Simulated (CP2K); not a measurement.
# Thioacetamide: C 1s absorption

The C K edge of one free molecule of thioacetamide (C₂H₅NS), computed by linear-response time-dependent DFT in CP2K (PBE with 45 % exact exchange, aug-cc-pVDZ basis) at a relaxed geometry; the core level is corrected by the GW2X method. Each line is drawn as a Gaussian of 0.6 eV full width. Dashed lines mark the ionisation thresholds.

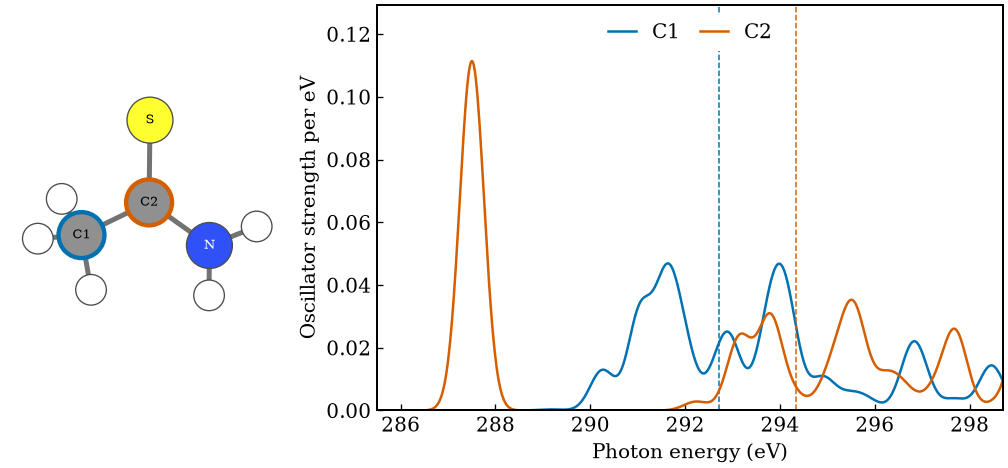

The first maxima lie at 287.5 eV for C2 (bonded to C, N and S) and 290.3 eV, a weak one, for C1 (bonded to C and three H). The level of C2 is the deepest: its ionisation energy, 294.3 eV, exceeds that of C1 by 1.6 eV. C 1s lines computed in this way lie anywhere from about right to 2.5 eV too high, depending on the molecule; vibrations are left out. Above the threshold the continuum is cut into single lines by the finite basis, so their positions mean little.

Cost of the run (CP2K, core-level spectrum, PBEh(45%), all-electron, C2H5NS, 9 atoms, basis aug-cc-pVDZ): 20 s of wall time on 2 threads of Arm Neoverse V1, shared host.
